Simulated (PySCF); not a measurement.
C3H12OSi2 (SMILES C[C@H](CO)[SiH2][SiH3])

Input

```
{"job": {"kind": "nmr", "xc": "PBE0", "basis": "pcSseg-1"}, "charge": 0, "multiplicity": 1}
C     -1.155773    -2.025840    -0.099457
C     -0.534688    -0.684243     0.261715
C     -1.429533     0.457418    -0.194436
O     -0.722803     1.667877    -0.007073
Si     1.205661    -0.408925    -0.493075
Si     2.137563     1.555520     0.265449
H     -2.149241    -2.130415     0.337908
H     -1.247926    -2.127466    -1.179052
H     -0.534445    -2.839323     0.266103
H     -0.454824    -0.623005     1.351674
H     -1.677670     0.323742    -1.257758
H     -2.372789     0.476221     0.373015
H     -1.255929     2.409601    -0.308195
H      1.015431    -0.475162    -1.954645
H      1.957730    -1.632677    -0.162343
H      3.597727     1.407659     0.382078
H      1.677020     1.970124     1.591119
H      1.935729     2.685211    -0.644668
```

Launched as:

```sh
OMP_NUM_THREADS=1 python probes_run.py task.json out
```

Geometry: GFN2-xTB.

These are results of PBE0/pcSseg-1, SCF density, gas phase, non-relativistic (PySCF), not measurements.

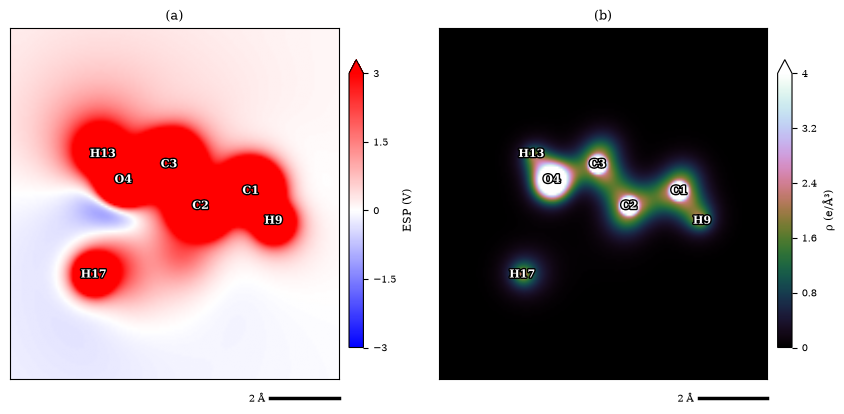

Figure 1. (a) molecular electrostatic potential; (b) electron density on the plane of atoms C2, C1 and H9.

Interpret the plot.

Atoms in the plane: C, O and H. C–O (1.41 Å): ρ at the midpoint is about 2 e/Å³, with its minimum of 1.8 e/Å³ about 0.5 Å from C. C–C (1.52 Å): the density is about 1.7 e/Å³ at the midpoint. O–H (0.96 Å): ρ is about 3.7 e/Å³ halfway. C–H (1.09 Å): the density is about 2 e/Å³ at the midpoint. In this plane, outside the dense part of the molecule, the potential is most negative (−1.0 V) near O4.

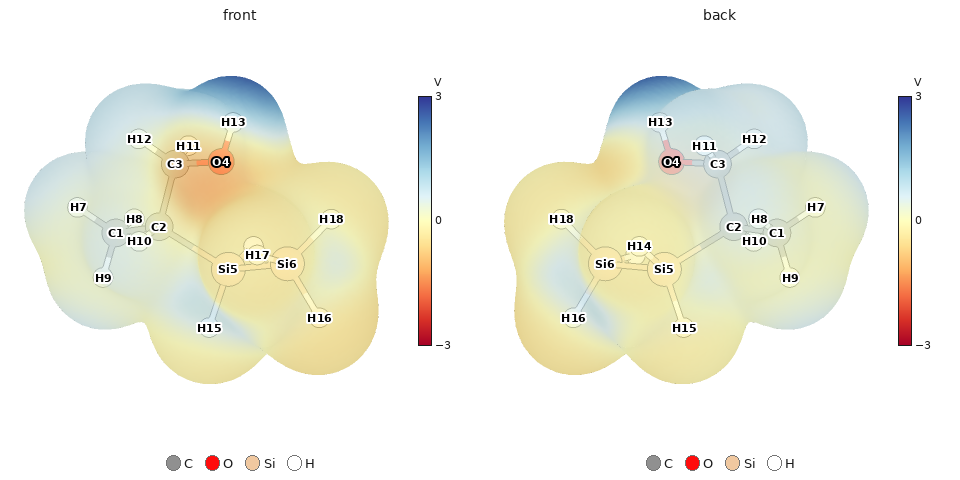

Figure 2. The electrostatic potential painted on the density surface at 0.002 e/bohr³, seen from the front and from behind; the colour scale runs from red (negative) to blue (positive).

Which sites attract a positive test charge, and which a negative one?

A positive charge is drawn to the negative regions and a negative charge to the positive ones. The most negative region (about −1.1 V) lies over O4, the most positive (about +2.4 V) over H13. O4 is a likely acceptor of a hydrogen bond.

How polar is the molecule by this calculation?

Its dipole moment is 2.76 D.

Timing: the PBE0/pcSseg-1 NMR shielding run behind this (18 atoms in its input) took 35 s of wall time on one thread of Arm Neoverse V1, with a peak memory of 0.74 GiB. The host was shared, so the time is rough.
